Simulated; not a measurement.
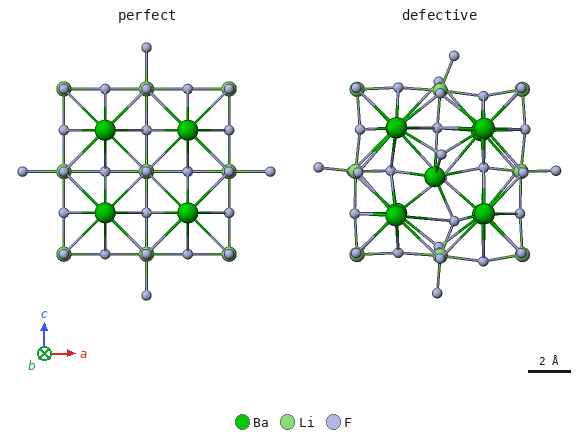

Left: perfect BaLiF₃. Right: the same region with one point defect, after relaxing the atoms in a supercell of 40 sites. The picture is a ball-and-stick view of the atoms within 6.0 Å of one point, in a slice 5.0 Å thick across the line of sight, seen along the b axis.

Theory: DFT, PBEsol, PAW, plane waves. (plane-wave cutoff 420 eV; k-point mesh 1 × 1 × 1; mesh shifted by (0.25, 0.25, 0.25); collinear spin) Fermi-Dirac smearing of 0.01 eV. The axes drawn are those of the host's conventional cell.

Q: Which defect is it?

A: A lithium atom is replaced by barium.

The charge state of the cell is 0.

Q: How does the lattice respond?

A: In the host the Li atom has 6 F at 1.98 Å; the Ba atom ends with 6 F at 2.31 to 2.48 Å. Of the host's atoms, a fluorine atom moves furthest from its site, by 0.93 Å. The Ba atom itself moves 0.51 Å from where it was put. The cell's net moment is 1.00 μB.

Limits of the set-up: the periodic images lie only 7.9 Å apart, so the values are limited by the cell's size.

Run time: the PBEsol relaxation behind this (40 atoms in its input) took 26 s (wall time) on one NVIDIA H100 GPU, with 2 threads of AMD EPYC 7R13. The machine was shared, so the time is rough. The program was a development build.
